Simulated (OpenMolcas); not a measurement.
A ladder of methods for CH6O2Si (SMILES C[SiH](O)O)

The species is CH6O2Si (10 atoms), meant as a singlet with charge 0. As SMILES, `C[SiH](O)O`. The coordinates come from a PBE0-D4/def2-TZVP relaxation. This is one conformer, not always the lowest.

Each level gives the HOMO–LUMO gap (eV). The values are calculated.

```json
{"level": "BLYP/cc-pVDZ", "kind": "GGA", "program": "OpenMolcas", "value (eV)": "7.09", "CPU time": "39 s"}
{"level": "revPBE/cc-pVDZ", "kind": "GGA", "program": "OpenMolcas", "value (eV)": "7.28", "CPU time": "39 s"}
{"level": "M06-L/cc-pVDZ", "kind": "meta-GGA", "program": "OpenMolcas", "value (eV)": "8.38", "CPU time": "49 s"}
{"level": "r2SCAN/cc-pVDZ", "kind": "meta-GGA", "program": "OpenMolcas", "value (eV)": "8.40", "CPU time": "50 s"}
{"level": "BHLYP/cc-pVDZ", "kind": "global hybrid", "program": "OpenMolcas", "value (eV)": "11.96", "CPU time": "37 s"}
{"level": "M06-2X/cc-pVDZ", "kind": "hybrid meta-GGA", "program": "OpenMolcas", "value (eV)": "11.86", "CPU time": "49 s"}
{"level": "PBE0/cc-pVDZ", "kind": "global hybrid", "program": "OpenMolcas", "value (eV)": "9.79", "CPU time": "38 s"}
{"level": "B2PLYP/cc-pVDZ", "kind": "double hybrid", "program": "OpenMolcas", "value (eV)": "12.23", "CPU time": "27 s"}
```

The values span 7.09 to 12.23 eV. Orbital gaps aren't excitation energies, and those of double hybrids come from the SCF part alone; they tend to grow with the share of exact exchange. Times are those of the runs behind each value, whatever else they computed, on shared processors: orders of magnitude only.

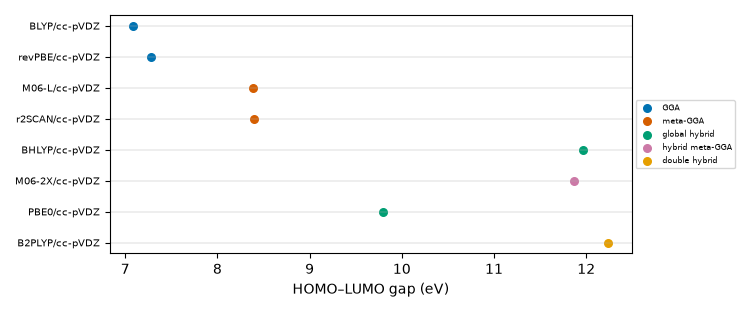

The values of the table, level by level.

Hardware for the timed runs behind this: one thread of Intel Xeon Platinum 8375C (Ice Lake). The hosts were shared with other jobs.
